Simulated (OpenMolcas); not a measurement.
# HF/ANO-S-VDZ (Cholesky decomposition) run of C4H8O (butyraldehyde)

What is the vertical electron affinity of C4H8O (butyraldehyde) at HF/ANO-S-VDZ (Cholesky decomposition)? 

The results are computed with OpenMolcas 26.06.

### Step 1. The structure to begin with

The species is C4H8O (13 atoms), meant as a singlet with charge 0. SMILES: `CCCC=O`. Geometry: relaxed at PBE0-D4/def2-TZVP. This is one conformer, not always the lowest.

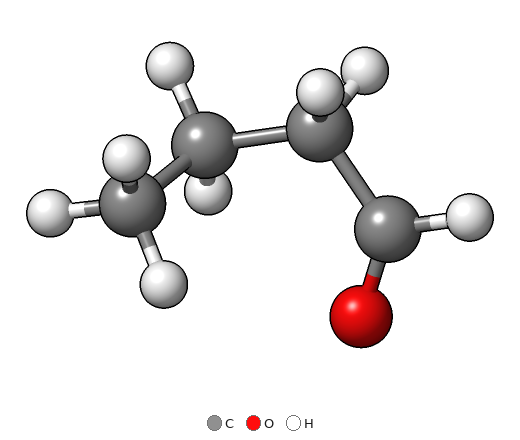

Viewed from a chosen angle; carbon grey, oxygen red, hydrogen white.

### Step 2. A single-point energy at HF/ANO-S-VDZ (Cholesky decomposition)

File job.inp:

```
&GATEWAY
Coord
13
angstrom
C       -1.358800       0.247600       0.768800
C        0.157400       0.343500       0.817500
C        0.841700      -0.545800      -0.204400
C        0.730100      -0.083300      -1.626300
O        0.239700       0.954200      -1.979300
H       -1.817000       0.888100       1.525300
H       -1.694400      -0.776900       0.955600
H       -1.740200       0.557700      -0.205500
H        0.513100       0.070500       1.815300
H        0.465500       1.378500       0.645000
H        0.464500      -1.576800      -0.164500
H        1.919000      -0.637400      -0.005700
H        1.164600      -0.781200      -2.376600
Basis
ANO-S-VDZ
Group
NoSym
&SEWARD
Medium
&SCF
PrOrbitals
0
```

Run with:

```console
export MOLCAS_MEM=1860
pymolcas job.inp > job.log
```

Output:

```text
--- Start Module: gateway ---
[...]
--- Stop Module: gateway /rc=_RC_ALL_IS_WELL_ ---
--- Start Module: seward ---
[...]
      Basis functions           61
--- Stop Module: seward /rc=_RC_ALL_IS_WELL_ ---
[...]
--- Start Module: scf ---
[...]
       Convergence after  13 Iterations
[...]
::    Total SCF energy                               -230.8977131566
[...]
      Total spin, S                                     0.0000000000
[...]
      Total electronic charge=   40.000000
      Total            charge=   -0.000000
[...]
      Dipole Moment (debye):
      Origin of the operator (angstrom)=    0.1048    0.1932   -0.4494
                   X=  1.2958E+00               Y= -2.7577E+00               Z=  1.6395E+00           Total=  3.4600E+00
      Quadrupole Moment (debye*angstrom):
[...]
--- Stop Module: scf /rc=_RC_ALL_IS_WELL_ ---
[...]
```

Run time: 3.9 s. Hardware: 1 thread of Arm Neoverse V2, shared host; peak memory 0.08 GiB.

### Step 3. The doublet anion, same level

File job.input:

```
* C4H8O Hartree-Fock
&GATEWAY
Coord
13
angstrom
C       -1.358800       0.247600       0.768800
C        0.157400       0.343500       0.817500
C        0.841700      -0.545800      -0.204400
C        0.730100      -0.083300      -1.626300
O        0.239700       0.954200      -1.979300
H       -1.817000       0.888100       1.525300
H       -1.694400      -0.776900       0.955600
H       -1.740200       0.557700      -0.205500
H        0.513100       0.070500       1.815300
H        0.465500       1.378500       0.645000
H        0.464500      -1.576800      -0.164500
H        1.919000      -0.637400      -0.005700
H        1.164600      -0.781200      -2.376600
Basis
ANO-S-VDZ
Group
NoSym
&SEWARD
Medium
&SCF
UHF
Charge
-1
Spin
2
PrOrbitals
0
```

Run with:

```console
export MOLCAS_MEM=1860
pymolcas job.input > job.log
```

Output:

```text
--- Start Module: gateway ---
[...]
--- Stop Module: gateway /rc=_RC_ALL_IS_WELL_ ---
--- Start Module: seward ---
[...]
      Basis functions           61
--- Stop Module: seward /rc=_RC_ALL_IS_WELL_ ---
[...]
--- Start Module: scf ---
[...]
       Convergence after  19 Iterations
[...]
::    Total SCF energy                               -230.8244928889
[...]
      Total spin, S                                     0.5091026561
[...]
      Total electronic charge=   41.000000
      Total            charge=   -1.000000
[...]
      Dipole Moment (debye):
      Origin of the operator (angstrom)=    0.1048    0.1932   -0.4494
                   X= -1.0268E+00               Y= -1.9061E+00               Z=  5.9418E+00           Total=  6.3240E+00
      Center of Charge (angstrom)
[...]
--- Stop Module: scf /rc=_RC_ALL_IS_WELL_ ---
[...]
```

Run time: 6.9 s. Hardware: 1 thread of Arm Neoverse V2, shared host; peak memory 0.08 GiB.

### Step 4. Summary of results

Level: HF/ANO-S-VDZ (Cholesky decomposition).

| quantity | value |
| --- | --- |
| singlet C4H8O: total energy | -230.89771 Eh |
| singlet C4H8O: dipole moment | 3.46 D |
| singlet C4H8O: HOMO energy | -11.60 eV |
| singlet C4H8O: LUMO energy | 3.23 eV |
| singlet C4H8O: HOMO–LUMO gap | 14.83 eV |
| doublet anion: total energy | -230.82449 Eh |
| doublet anion: HOMO energy (highest over α and β) | 0.49 eV |
| doublet anion: LUMO energy (lowest over α and β) | 7.12 eV |
| doublet anion: ⟨S²⟩ | 0.768 |
| vertical electron affinity (to the doublet anion) | -1.992 eV |

In words: The anion lies 1.99 eV (46 kcal/mol) above the neutral: the electron isn't bound at this level, and such a value depends on the basis. Without diffuse functions anions come out too high. Hartree–Fock misses the correlation that binds many anions. The HOMO (doublet anion) lies at positive energy, 0.49 eV: the electron is unbound at this level or held by a compact basis; values depend on the basis.
